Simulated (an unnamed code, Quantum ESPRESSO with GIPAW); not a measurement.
# What ¹⁷O NMR sees of each atom in CaP₂O₆ glass

The model of phosphate glass has 27 atoms (Ca₃P₆O₁₈). It was melted and quenched by classical molecular dynamics and then relaxed with PBEsol. Each point is one O atom, with its shielding from a GIPAW calculation (PBEsol, Quantum ESPRESSO) and its coupling from the field gradient by the unnamed code.

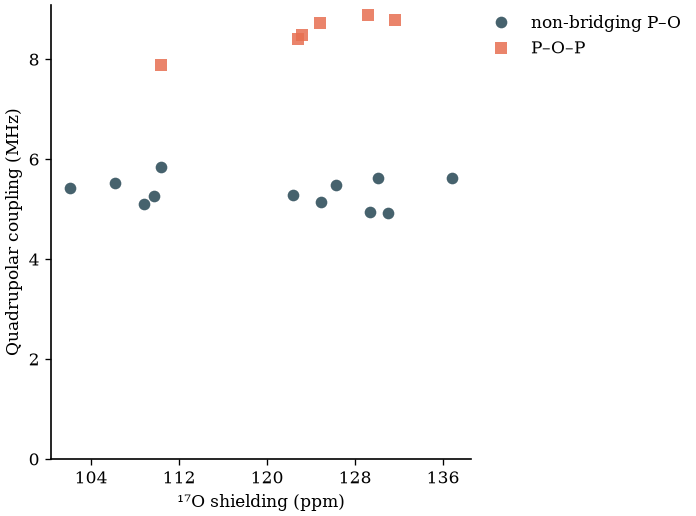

Oxygens bound to one P and not bridging average 119.8 ppm and oxygens in P–O–P bridges 123.7 ppm. They overlap on this axis, so a line's position alone doesn't always tell them apart. Computed so, ¹⁷O couplings come out about 10 to 20 % above those measured in silica. The cell is small and was quenched fast, so it shows how the kinds of atom differ, not how many of each a real glass holds.

Measured cost of this study's runs, whether or not they are used above (PBEsol, CaP2O6, 27 atoms, k-mesh 2×2×2), on shared hosts:

| program | run | cutoff | hardware | wall time |
| --- | --- | --- | --- | --- |
| unnamed code | cell relaxation | 420 eV | 4 threads of Arm Neoverse V1 | 2.1 min |
| unnamed code | SCF and fields at the nuclei | 420 eV | 4 threads of Arm Neoverse V1 | 11 s |

Each time is that of one step. Some steps read the files of earlier runs, which need not all be listed here.

[This study's Quantum ESPRESSO runs used a patched development version (8.0dev).]
